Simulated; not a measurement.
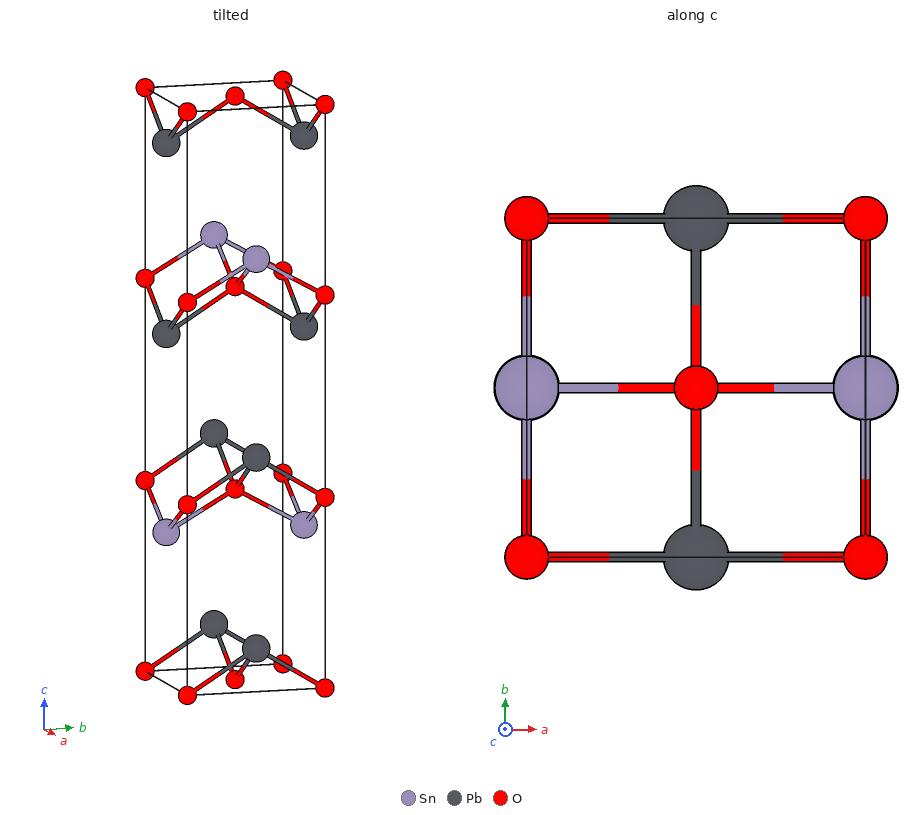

Structure drawing (ball-and-stick), viewed slightly off an axis and along the c axis. The edges of the conventional unit cell are marked.

SnPb2O3, space group P4/nmm (No. 129), a = 3.987 Å, b = 3.987 Å, c = 16.408 Å, α = 90.00°, β = 90.00°, γ = 90.00°. It derives from a structure type filled with these elements by a generator (whether the compound takes this form wasn't checked). Earlier steps of the study, as a rule a relaxation of our own, may have changed the cell and positions, so they can lie some per cent off the listed ones. A calculation with the program used it as input.

This one geometry was computed with an electronic-structure code (DFT, plane waves, PAW) at three levels of theory: PBE, PBEsol and r2SCAN.

> Which level gives the highest pressure at this volume, and what does that say about its equilibrium volume?

Highest: PBE (0.0 GPa), which points to the largest equilibrium volume. Lowest, with the smallest volume: PBEsol (-3.2 GPa) and r2SCAN (-3.1 GPa). Levels within 0.5 GPa of each other can't be told apart.

> How does the band gap change with the level of theory?

PBEsol: a gap of 1.06 eV, indirect; PBE: a gap of 1.13 eV, indirect; r2SCAN: a gap of 1.33 eV, indirect.

> Collect the results in a table.

| level | cutoff (eV) | k-mesh of the run's cell | gap (eV) | pressure (GPa) |
| --- | --- | --- | --- | --- |
| PBE | 420 | 8×8×2 | 1.13 | 0.0 |
| PBEsol | 420 | 8×8×2 | 1.06 | -3.2 |
| r2SCAN | 500 | 8×8×2 | 1.33 | -3.1 |

Gaps are taken on the k-mesh, the band path or extra points of each run.

Wall time of the runs with 12 atoms in the input: PBE single point, 52 s; PBEsol single point, 53 s; r2SCAN single point, 83 s. They ran on 4 threads of Arm Neoverse V1. Launch command: `dft run input.yaml --threads 4 --pin off --max-ram 8192MiB --backend cpu --events-out ev --progress --plain --runs-dir out`. Each time covers all that its run computed. The hosts were shared with other jobs. The program was a development build.
